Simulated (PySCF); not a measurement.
## Electronic structure of GeCl (doublet) in real space

```xyz
2

Ge    0.0000    0.0000   -0.7052
Cl    0.0000    0.0000    1.4908
```

Method: PBE0/6-31G(d,p), non-relativistic, at a bond length of 2.196 Å in PySCF.

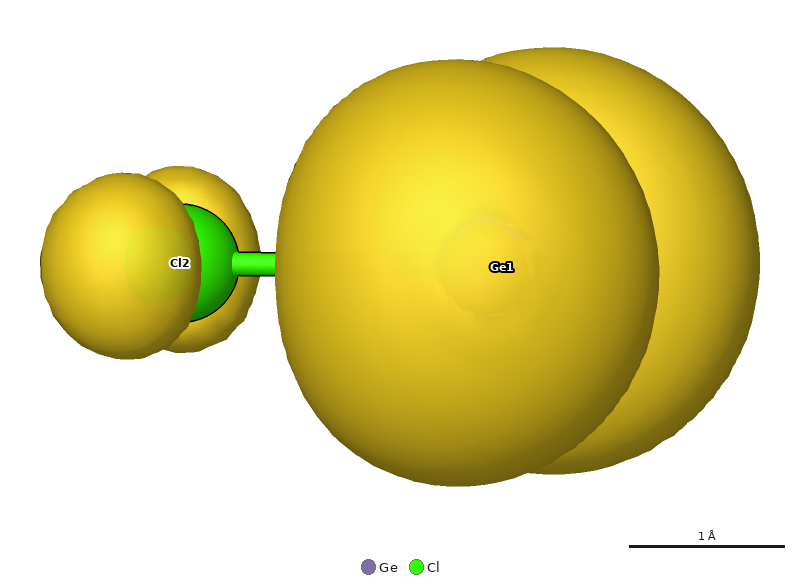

Figure 1. Isosurfaces of the spin density at +0.015 (yellow) and −0.015 e/Å³ (cyan), seen from one side.

Describe the spin distribution.

The unpaired spin (1 electron) lies mostly on Ge1 (about 0.9) and Cl2 (about 0.1), in electrons by Hirshfeld's partition.

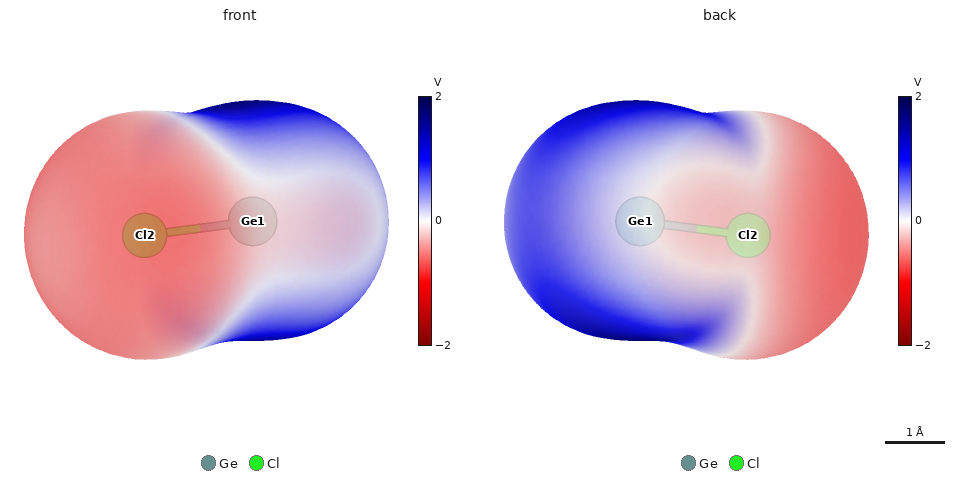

Figure 2. The molecular electrostatic potential painted on the density surface at 0.001 e/bohr³, seen from the front and from behind; the colour scale runs from red (negative) to blue (positive).

Describe the electrostatic potential map.

The most negative region (about −0.6 V) lies over Cl2, the most positive (about +1.7 V) over Ge1.

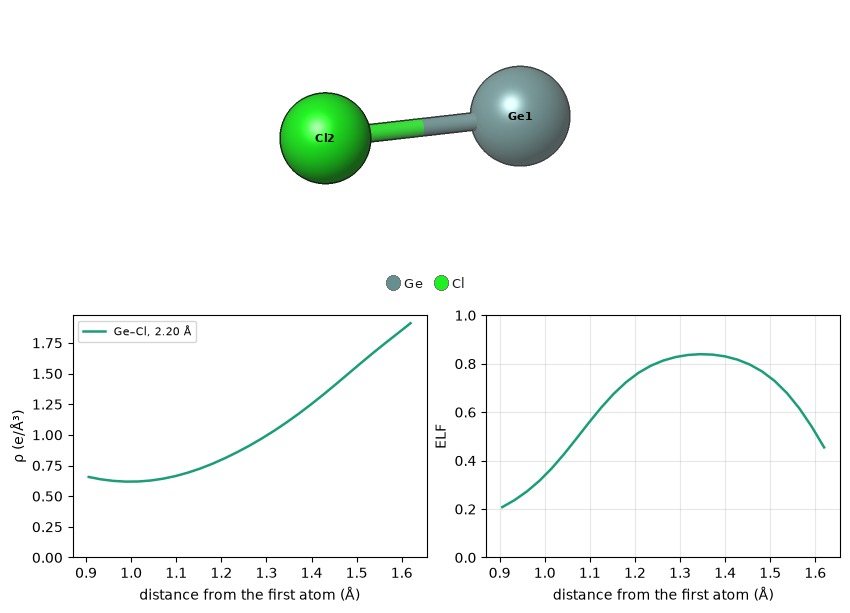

Figure 3. Electron density and electron localisation function along straight lines between neighbouring atoms. The curves leave out the atomic cores. The structure is drawn too.

What can be read from the curves?

Ge–Cl (2.20 Å): ρ is about 0.66 e/Å³ halfway; the ELF peaks at about 0.85 in the valence shell of Cl, 0.9 Å from its nucleus, and is about 0.55 at the midpoint.
